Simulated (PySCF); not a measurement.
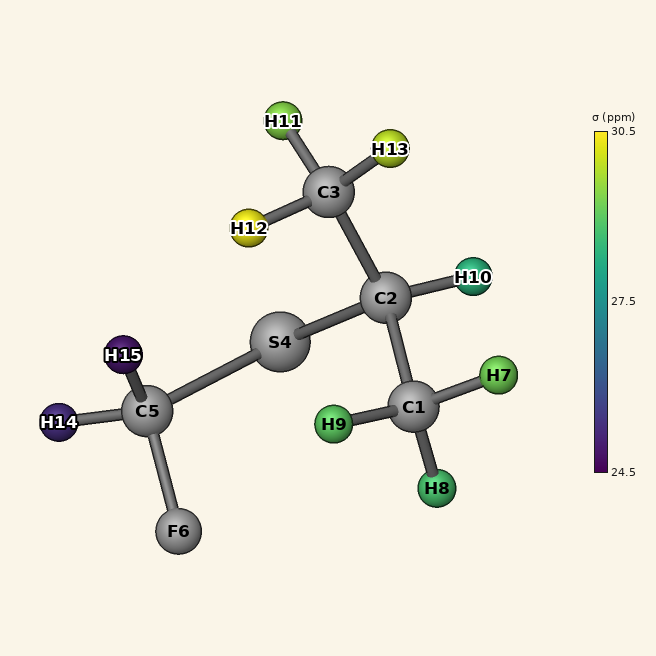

Atoms are coloured by their isotropic NMR shieldings (H only, the others grey). Geometry: a distorted geometry made from a computed GFN2-xTB structure, not a minimum. Level of theory: GIAO PBE0/pcSseg-1 NMR shielding, non-relativistic, gas phase (PySCF 2.14.0).

**Which H atom is the most shielded (lowest chemical shift)?**

H12 (30.31 ppm).

**Which H atom is the least shielded (highest chemical shift)?**

H15 (24.89 ppm).

**How wide is the range of H shifts?**

5.42 ppm.

Give the isotropic NMR shieldings of the H atoms atom by atom.

```json
{"atom": "H7", "σ (ppm)": "29.22"}
{"atom": "H8", "σ (ppm)": "28.79"}
{"atom": "H9", "σ (ppm)": "29.00"}
{"atom": "H10", "σ (ppm)": "28.38"}
{"atom": "H11", "σ (ppm)": "29.42"}
{"atom": "H12", "σ (ppm)": "30.31"}
{"atom": "H13", "σ (ppm)": "29.91"}
{"atom": "H14", "σ (ppm)": "25.32"}
{"atom": "H15", "σ (ppm)": "24.89"}
```

The PBE0/pcSseg-1 NMR shielding run behind this (15 atoms in its input) took 33 s of wall time on one thread (processor not recorded).
